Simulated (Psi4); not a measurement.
# HF/def2-QZVPP (density fitting, core potential, sweep point 6) run of CdH2O2 (Cd(OH)2)

Aim: the energy change on altering one bond length of CdH2O2 (Cd(OH)2) at HF/def2-QZVPP (density fitting, core potential, sweep point 6), from 2 runs. Input form: a Python script.

The results are computed with Psi4 1.11.

## Step 1: Starting point

CdH2O2: 5 atoms, total charge 0, spin state singlet. SMILES: `[OH][Cd][OH]`. The shape comes from GFN1-xTB, which is rough for such elements, and wasn't checked as a minimum.

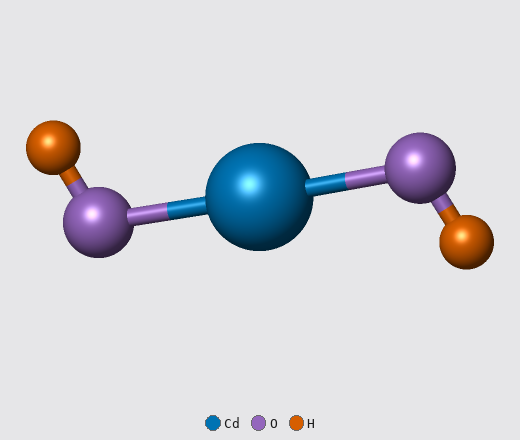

Viewed from a chosen angle; cadmium blue, oxygen purple, hydrogen orange.

## Step 2: A single-point energy at HF/def2-QZVPP (density fitting, core potential, sweep point 6)

calc.py

```python
import psi4

psi4.set_memory(1600000000)
psi4.set_num_threads(1)
psi4.set_output_file('output.dat', False)

mol = psi4.geometry("""
Cd     0.014030    -0.008910     0.004050
O      0.012050     0.026000     1.916220
H     -0.384340     0.844150     2.224620
O     -0.022050    -0.026980    -1.908260
H      0.380310    -0.834250    -2.236630
symmetry c1
""")

psi4.set_options(dict(puream=True, scf_type='df'))

e, wfn = psi4.energy("scf/def2-QZVPP", return_wfn=True)
print(f'scf/def2-QZVPP energy: {e:.10f} Eh')
for k, v in sorted(psi4.core.scalar_variables().items()):
    print(f'{k:45s} {v:18.10f}')
```

Started as:

```bash
$ python calc.py
```

output.dat, cut to the lines that bear on the results:

```text
[...]
    !!!  WARNING: ECP capability is in beta. Please check occupations closely.  !!!
[...]
  Running in c1 symmetry.
[...]
  Nuclear repulsion =  117.082884707559430
[...]
  Multiplicity = 1
[...]
  Nalpha       = 19
  Nbeta        = 19
[...]
    Number of basis functions: 262
[...]
   @DF-RHF iter   1:  -317.50219689805482   -1.29240e+00   3.42645e-03 ADIIS/DIIS
[...]
   @DF-RHF iter   8:  -317.82777227528089   -4.55437e-07   6.76417e-07 DIIS
[...]
    Orbital Energies [Eh]
    ---------------------
    Doubly Occupied:
       1A    -20.516852     2A    -20.516558     3A     -4.842157
       4A     -3.212274     5A     -3.211059     6A     -3.206924
       7A     -1.276588     8A     -1.261105     9A     -0.787253
      10A     -0.770858    11A     -0.765853    12A     -0.765174
      13A     -0.765139    14A     -0.612628    15A     -0.574041
      16A     -0.471961    17A     -0.466481    18A     -0.463628
      19A     -0.444059
[...]
  @DF-RHF Final Energy:  -317.82777227528089
   => Energetics <=
    Nuclear Repulsion Energy =            117.0828847075594297
    One-Electron Energy =                -739.9597553201148230
    Two-Electron Energy =                 305.0490983372745291
    Total Energy =                       -317.8277722752808927
[...]
 Multipole Moments:
 ------------------------------------------------------------------------------------
     Multipole            Electronic (a.u.)      Nuclear  (a.u.)        Total (a.u.)
 ------------------------------------------------------------------------------------
 L = 1.  Multiply by 2.5417464519 to convert [e a0] to [Debye]
 Dipole X            :          0.3634925           -0.3247681            0.0387244
 Dipole Y            :         -0.1738325            0.1626325           -0.0112000
 Dipole Z            :          0.0172090           -0.0291919           -0.0119829
 Magnitude           :                                                    0.0420549
[...]
```

On the terminal:

```text
scf/def2-QZVPP energy: -317.8277722753 Eh
CURRENT ENERGY                                   -317.8277722753
CURRENT REFERENCE ENERGY                         -317.8277722753
DD SOLVATION ENERGY                                 0.0000000000
HF KINETIC ENERGY                                 215.6042783300
HF POTENTIAL ENERGY                              -533.4320506053
HF TOTAL ENERGY                                  -317.8277722753
HF VIRIAL RATIO                                     2.4741255356
NUCLEAR REPULSION ENERGY                          117.0828847076
ONE-ELECTRON ENERGY                              -739.9597553201
PCM POLARIZATION ENERGY                             0.0000000000
PE ENERGY                                           0.0000000000
SCF ITERATION ENERGY                             -317.8277722753
SCF ITERATIONS                                      8.0000000000
SCF TOTAL ENERGY                                 -317.8277722753
TWO-ELECTRON ENERGY                               305.0490983373
```

Wall time 4.2 s (1 thread of Intel Xeon 6975P-C (Granite Rapids), shared host); peak memory 0.48 GiB.

## Step 3: The distorted shape, same level

cdh2o2.py

```python
import psi4

psi4.set_memory('1600 MB')
psi4.set_num_threads(1)
psi4.core.set_output_file('cdh2o2.out', False)

mol = psi4.geometry("""
0 1
Cd     0.014426    -0.015892    -0.378396
O      0.012050     0.026000     1.916220
H     -0.384340     0.844150     2.224620
O     -0.021654    -0.033962    -2.290706
H      0.380706    -0.841232    -2.619076
symmetry c1
""")

psi4.set_options({
    'reference': 'rhf',
    'puream': True,
    'scf_type': 'df',
})

energy_value = psi4.energy('hf/def2-QZVPP')
print(f'total energy {energy_value:.8f} hartree = {energy_value * 27.211386:.5f} eV')
```

Started as:

```bash
$ python cdh2o2.py
```

cdh2o2.out, cut to the lines that bear on the results:

```text
[...]
    !!!  WARNING: ECP capability is in beta. Please check occupations closely.  !!!
[...]
  Running in c1 symmetry.
[...]
  Nuclear repulsion =  108.162350096190821
[...]
  Multiplicity = 1
[...]
  Nalpha       = 19
  Nbeta        = 19
[...]
    Number of basis functions: 262
[...]
   @DF-RHF iter   1:  -317.46793121030612   -1.43970e+00   3.43829e-03 DIIS/ADIIS
[...]
   @DF-RHF iter   9:  -317.80571485402294   -5.48394e-07   7.43159e-07 DIIS
[...]
    Orbital Energies [Eh]
    ---------------------
    Doubly Occupied:
       1A    -20.533241     2A    -20.497142     3A     -4.866385
       4A     -3.237976     5A     -3.237081     6A     -3.230541
       7A     -1.284978     8A     -1.217252     9A     -0.798159
      10A     -0.791057    11A     -0.791001    12A     -0.788794
      13A     -0.784898    14A     -0.609314    15A     -0.563597
      16A     -0.479541    17A     -0.474706    18A     -0.424026
      19A     -0.420707
[...]
  @DF-RHF Final Energy:  -317.80571485402294
   => Energetics <=
    Nuclear Repulsion Energy =            108.1623500961908206
    One-Electron Energy =                -721.8748670000313723
    Two-Electron Energy =                 295.9068020498175997
    Total Energy =                       -317.8057148540229377
[...]
 Multipole Moments:
 ------------------------------------------------------------------------------------
     Multipole            Electronic (a.u.)      Nuclear  (a.u.)        Total (a.u.)
 ------------------------------------------------------------------------------------
 L = 1.  Multiply by 2.5417464519 to convert [e a0] to [Debye]
 Dipole X            :          0.3796616           -0.3282341            0.0514275
 Dipole Y            :         -0.2710494            0.2237440           -0.0473054
 Dipole Z            :         -3.9986254            3.3182517           -0.6803737
 Magnitude           :                                                    0.6839524
[...]
```

On the terminal:

```text
total energy -317.80571485 hartree = -8647.93398 eV
```

Run time: 4.2 s. Hardware: 1 thread of Intel Xeon 6975P-C (Granite Rapids), shared host; peak memory 0.47 GiB.

## Step 4: Results

Level: HF/def2-QZVPP (density fitting, core potential, sweep point 6).

| quantity | value |
| --- | --- |
| first shape: total energy | -317.82777 Eh |
| first shape: dipole moment | 0.11 D |
| first shape: HOMO energy | -12.08 eV |
| first shape: LUMO energy | 0.96 eV |
| first shape: HOMO–LUMO gap | 13.04 eV |
| distorted shape: total energy | -317.80571 Eh |
| distorted shape: dipole moment | 1.74 D |
| distorted shape: HOMO energy | -11.45 eV |
| distorted shape: LUMO energy | 0.46 eV |
| distorted shape: HOMO–LUMO gap | 11.91 eV |
| energy change with the Cd1–O2 bond stretched from 1.912 to 2.295 Å | 0.600 eV |

With the Cd1–O2 bond stretched from 1.912 to 2.295 Å the energy rises by 0.60 eV (13.8 kcal/mol). The first shape isn't relaxed at this level, so the change isn't measured from a minimum.
